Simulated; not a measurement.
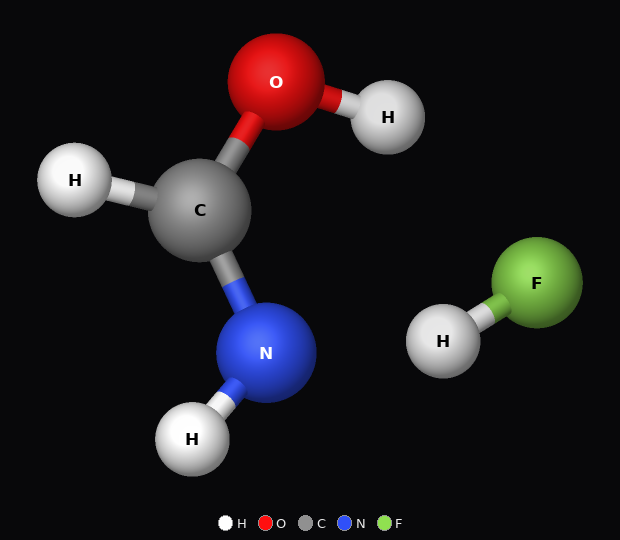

Starting geometry of the run.

The calculation was set up as follows.

```yaml
crystal:
  periodic: [false, false, false]
  atoms:
    - {symbol: H, position_ang: [-1.162048, -0.697365, 0.431551]}
    - {symbol: O, position_ang: [-0.489855, -1.313045, 0.060522]}
    - {symbol: C, position_ang: [0.552474, -0.606763, -0.317090]}
    - {symbol: H, position_ang: [1.341483, -1.228726, -0.740807]}
    - {symbol: N, position_ang: [0.610071, 0.656079, -0.192086]}
    - {symbol: H, position_ang: [-0.712070, 1.131710, 0.450445]}
    - {symbol: F, position_ang: [-1.613557, 0.997156, 0.833781]}
    - {symbol: H, position_ang: [1.473602, 1.060952, -0.526416]}
basis:
  gaussian: {orbitals: def2-SVP}
hamiltonian: {xc: pbe, dispersion: d4}
neb:
  images: 7
  climbing: immediate
  max_iterations: 60
  initial_path: idpp
  final_atoms:
    - {symbol: H, position_ang: [-1.516995, -0.313227, 0.634754]}
    - {symbol: O, position_ang: [-0.456542, -1.307881, 0.046349]}
    - {symbol: C, position_ang: [0.523070, -0.668429, -0.311460]}
    - {symbol: H, position_ang: [1.393584, -1.172399, -0.757190]}
    - {symbol: N, position_ang: [0.646368, 0.655846, -0.208176]}
    - {symbol: H, position_ang: [-0.116055, 1.188054, 0.193075]}
    - {symbol: F, position_ang: [-1.951698, 0.497170, 0.923934]}
    - {symbol: H, position_ang: [1.478368, 1.120866, -0.521385]}
```

It was started with:

```sh
dft run in.yaml --threads 2 --pin off --events-out ev --progress --plain --max-ram 4352MiB
```

Output (its end):

```
mean field -7343.34207042 eV, -269.8628435920 hartree, gradient 2.5e-6 eV, S^2 0.000000; 0 other end points of the search recorded, 0 dependent functions left out
the calculation of the forces begins
reference -7343.34209416 eV, -269.8628444645 hartree; 17, 17 occupied and 59, 59 virtual orbitals, 853 factors
these checks for a lower state are left out or cut short: stability, starts, cluster_reference, orbital_swaps, neighbouring_geometries, increment
853 factors; their error is unknown
mean field -7343.37860841 eV, -269.8641863381 hartree, gradient 3.0e-6 eV, S^2 0.000000; 0 other end points of the search recorded, 0 dependent functions left out
the calculation of the forces begins
reference -7343.37863210 eV, -269.8641872088 hartree; 17, 17 occupied and 59, 59 virtual orbitals, 853 factors
these checks for a lower state are left out or cut short: stability, starts, cluster_reference, orbital_swaps, neighbouring_geometries, increment
853 factors; their error is unknown
mean field -7343.36420528 eV, -269.8636570329 hartree, gradient 1.9e-6 eV, S^2 0.000000; 0 other end points of the search recorded, 0 dependent functions left out
the calculation of the forces begins
reference -7343.36422881 eV, -269.8636578978 hartree; 17, 17 occupied and 59, 59 virtual orbitals, 853 factors
these checks for a lower state are left out or cut short: stability, starts, cluster_reference, orbital_swaps, neighbouring_geometries, increment
853 factors; their error is unknown
mean field -7343.37452502 eV, -269.8640362765 hartree, gradient 3.1e-6 eV, S^2 0.000000; 0 other end points of the search recorded, 0 dependent functions left out
the calculation of the forces begins
reference -7343.37454871 eV, -269.8640371472 hartree; 17, 17 occupied and 59, 59 virtual orbitals, 853 factors
these checks for a lower state are left out or cut short: stability, starts, cluster_reference, orbital_swaps, neighbouring_geometries, increment
853 factors; their error is unknown
mean field -7343.38015710 eV, -269.8642432517 hartree, gradient 2.9e-6 eV, S^2 0.000000; 0 other end points of the search recorded, 0 dependent functions left out
the calculation of the forces begins
reference -7343.38018079 eV, -269.8642441223 hartree; 17, 17 occupied and 59, 59 virtual orbitals, 853 factors
NEB iter   8: max|band force component| = 3.143e-2 eV/Å  barrier→ = -0.0441 eV  barrier← = 0.3540 eV  CI = image 2  Δτ_max = 0.0000 Å  (1140 SCF iters)
Total energy: -7343.05820659 eV, -269.8524117886 hartree
Atom 0 at    -1.208340    -0.497596     0.474520 Å, force     0.005467    -0.018992     0.004747 eV/Å
Atom 1 at    -0.552066    -1.273458     0.087628 Å, force    -0.011807     0.003801    -0.002859 eV/Å
Atom 2 at     0.500621    -0.621119    -0.300132 Å, force     0.016128     0.008028    -0.001345 eV/Å
Atom 3 at     1.313508    -1.236566    -0.739840 Å, force     0.000911    -0.003988    -0.000340 eV/Å
Atom 4 at     0.585266     0.675691    -0.174688 Å, force    -0.001102     0.004297    -0.006722 eV/Å
Atom 5 at    -0.515373     1.042675     0.359851 Å, force    -0.020300     0.004627     0.013482 eV/Å
Atom 6 at    -1.566266     0.784657     0.795352 Å, force     0.004420     0.011024    -0.005149 eV/Å
Atom 7 at     1.442750     1.125714    -0.502791 Å, force     0.006283    -0.008797    -0.001814 eV/Å
Dipole moment:     0.726136    -0.015395    -0.326750 e Å
```

The run converged.

The calculation behind this (8 atoms in its input) took 39 s on 2 threads of Intel Xeon 6975P-C. The host was shared, so the time is rough. The program was a development build.
